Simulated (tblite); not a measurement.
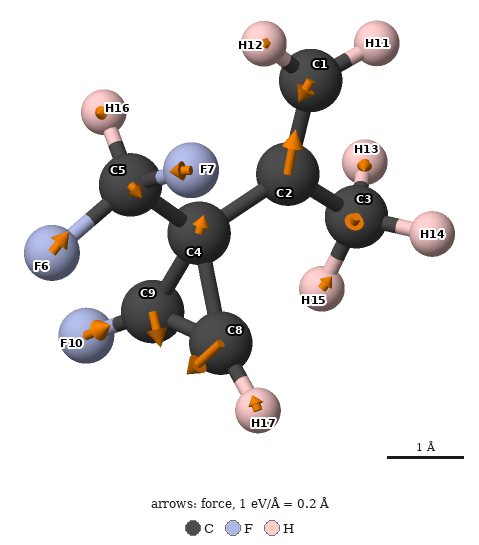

Starting geometry of C$_{7}$H$_{7}$F$_{3}$ with the computed forces as orange arrows. Style: ball-and-stick. Shown at a tilt.

Level of theory: GFN2-xTB geometry optimisation, gas phase in tblite. 

Question: What follows when this structure is relaxed?

Answer: It isn't relaxed: the largest force vector, on C8, is 3.68 eV/Å. The final displacements have little in common with the starting forces (cosine between the two patterns 0.18). After 101 geometry steps the energy has fallen by 0.793 eV. H15 moves most after the best rigid fit: 1.02 Å. By element the largest moves are H 1.02 Å, F 0.38 Å, C 0.28 Å. Among the contacts that change: C9–F10 1.387 → 1.311 Å, C4–C8 1.477 → 1.538 Å, C8–C9 1.352 → 1.293 Å, C5–F6 1.399 → 1.356 Å. Among the angles between lasting bonds that change: C4–C8–H17 154.4° → 144.2°, C9–C8–H17 143.3° → 152.7°, C2–C4–C8 112.3° → 119.9°. Groups turn about C2–C3 by about 50°.

Cost: the GFN2-xTB geometry optimisation behind this (17 atoms in its input) took 0.71 s (wall time) on one thread of Arm Neoverse V1, with a peak memory of 0.18 GiB. The host was shared with other jobs, which can slow a run.
